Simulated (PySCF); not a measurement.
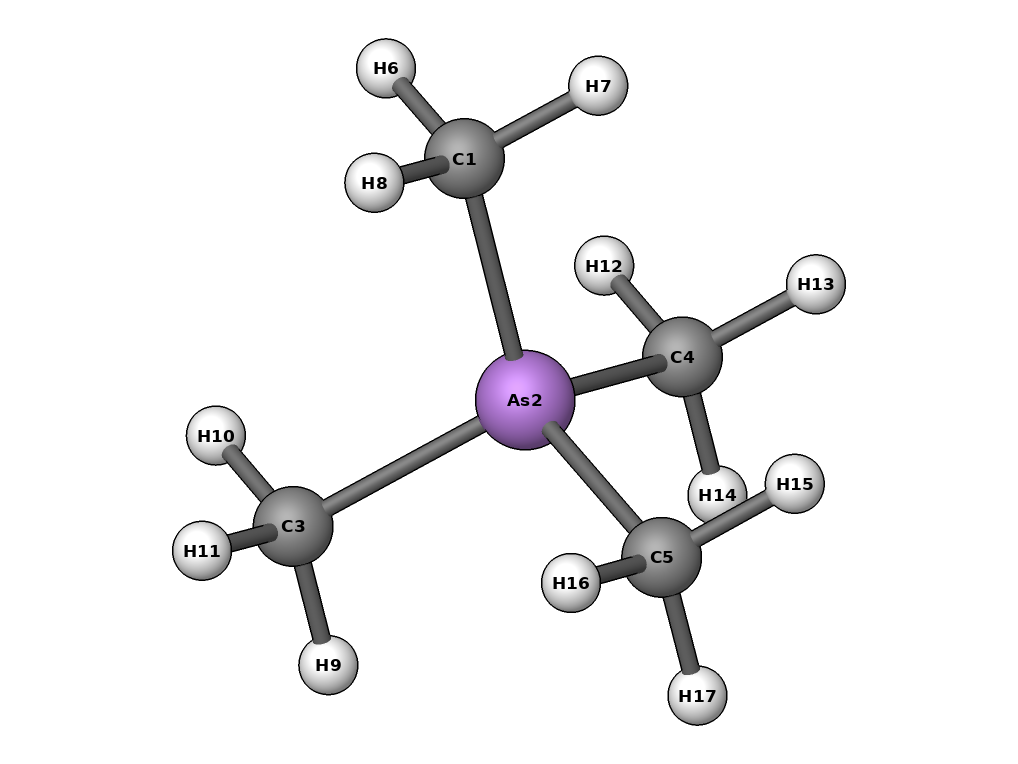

The questions are on Mulliken charges. State: charge +1, singlet. Computed geometry: PBE0-D3(BJ)/def2-SVP optimisation. No frequency run is at hand to confirm it as a minimum. Method: PBE0/pcSseg-1 in chloroform (IEF-PCM) (PySCF 2.14.0).

Give the Mulliken charges atom by atom.

| atom | value (e) |
| --- | --- |
| C1 | −0.36 |
| As2 | 0.20 |
| C3 | −0.36 |
| C4 | −0.36 |
| C5 | −0.36 |
| H6 | 0.19 |
| H7 | 0.19 |
| H8 | 0.19 |
| H9 | 0.19 |
| H10 | 0.19 |
| H11 | 0.19 |
| H12 | 0.19 |
| H13 | 0.19 |
| H14 | 0.19 |
| H15 | 0.19 |
| H16 | 0.19 |
| H17 | 0.19 |

Mulliken values depend strongly on the basis set and can even reverse the polarity of a bond.

Timing: the PBE0/pcSseg-1 NMR shielding run behind this (17 atoms in its input) took 32 s of wall time on one thread of Intel Xeon Platinum 8488C, with a peak memory of 0.91 GiB. The host was shared with other jobs.
